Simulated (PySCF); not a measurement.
```xyz
10
charge -1, multiplicity 1
C    -1.4744   -0.1408    0.0865
C    -0.0085   -0.1991    0.3683
C     0.9442    0.2682   -0.5400
O     0.7271    0.6559   -1.7211
C     2.2016    0.2381    0.0350
N     3.1896    0.1363    0.5782
H    -1.5318    0.0352   -1.0238
H    -2.0045    0.7303    0.5930
H    -2.1342   -1.0981    0.2765
H     0.2461   -0.6388    1.3237
```

Geometry: a distorted geometry made from a computed GFN2-xTB structure, not a minimum.

Work out the structure from the coordinates.

The species is C4H4NO(-). SMILES: `C/C=C(\[O-])C#N`. It has no ring. Among its groups: nitrile, alkene. Coordination: 1 C tetrahedral; 2 C trigonal planar; 1 C linear.

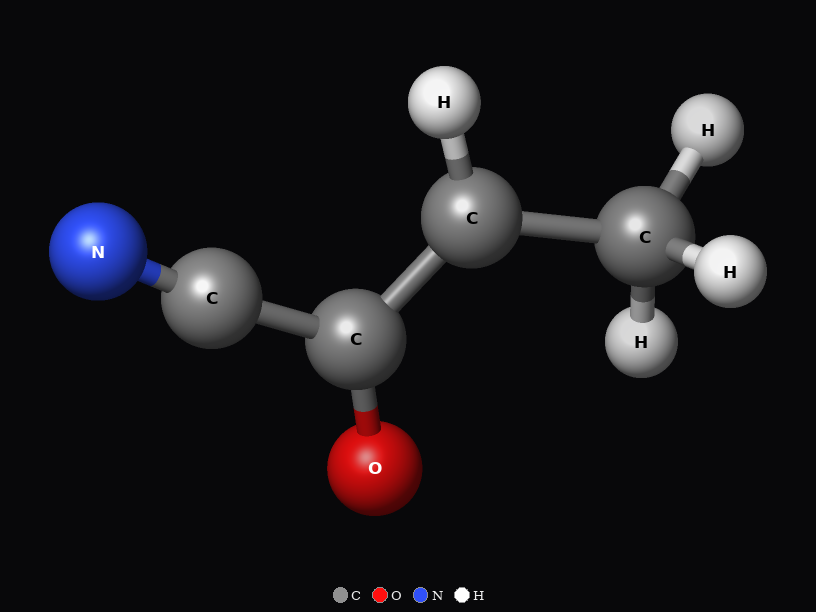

Timing: the TDDFT wB97X-D/def2-SVPD run behind this (10 atoms in its input) took 21 s (wall time) on one thread (processor not recorded).
